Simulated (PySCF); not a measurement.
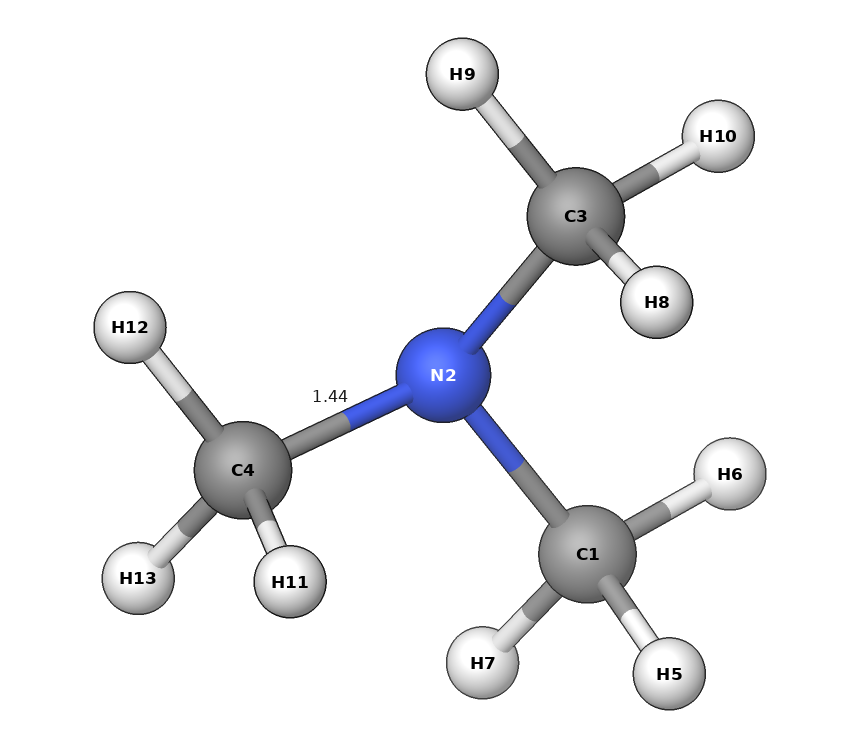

Bond lengths are marked in Å; every bond is drawn as one stick. The geometry was computed by an optimisation with PBE0-D3(BJ)/def2-SVP. No frequency run is at hand to confirm it as a minimum.

> Assign a bond order to each marked bond.

N2–C4 single.

> Write the SMILES.

CN(C)C

The PBE0-D3(BJ)/def2-SVP geometry optimisation behind this (13 atoms in its input) took 13 s on one thread (processor not recorded).
